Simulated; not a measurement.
# Into the molecule: C₃ alkane, nitrile ends, between Au electrodes

The density of states of C₃ alkane, nitrile ends, between Au electrodes, layer by layer along the current (PBE). Dotted lines bound the molecule, the dashed one is the Fermi level; the scale's end colour stands for higher values too. Spin–orbit coupling is left out.

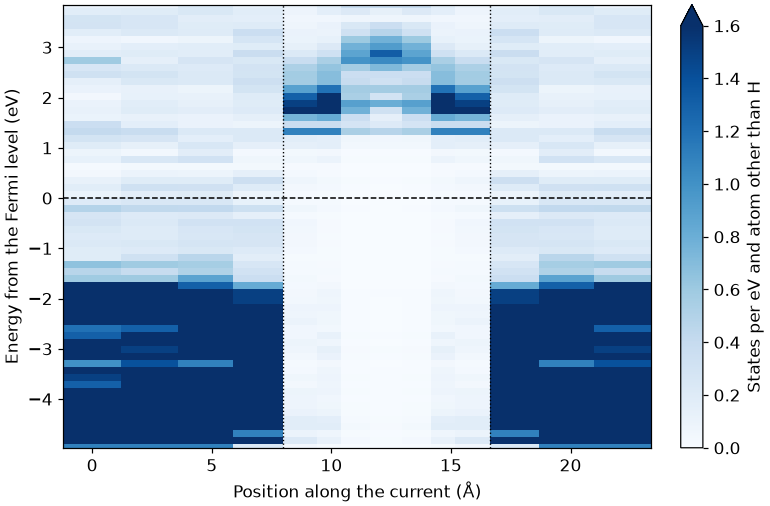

Within 0.15 eV of the Fermi level the electrodes' full layers have 0.16 to 0.22 states per eV and atom. In the molecule's layers it is about 0.023 (N) and 0.0029 to 0.022 (C), counted for each atom other than hydrogen. How many electrons get through, the map alone doesn't tell. Semilocal functionals put a molecule's levels too close to the Fermi level, which as a rule makes such junctions conduct too well.

Values given without a source come from calculations.

Run time: 3.5 min on 1 × NVIDIA GB200 (shared by up to 2 runs) with 16 threads of Arm Neoverse V2, shared host (SCF, transmission and DOS, PBE, H6Au47C5N2, 60 atoms, k-mesh 4×4×1, cutoff 420 eV).
